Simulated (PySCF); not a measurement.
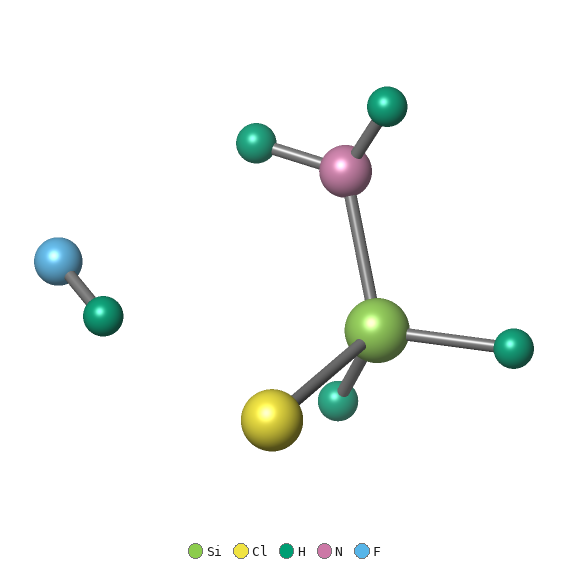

A ball-and-stick model of a molecule.

Computed geometry: PBE0-D4/def2-TZVP optimisation. No frequency run is at hand to confirm it as a minimum.

Description:

The species is ClFH₅NSi. Judged by distances it falls into 2 fragments: ClH4NSi, HF. This geometry has C1 symmetry. Coordination, clear cases only: 1 Si tetrahedral.

Cost: the PBE0-D4/def2-TZVP run behind this (9 atoms in its input) took 3.4 min (wall time) on 4 threads of AMD EPYC 7B13. The host was shared, so the time is rough.
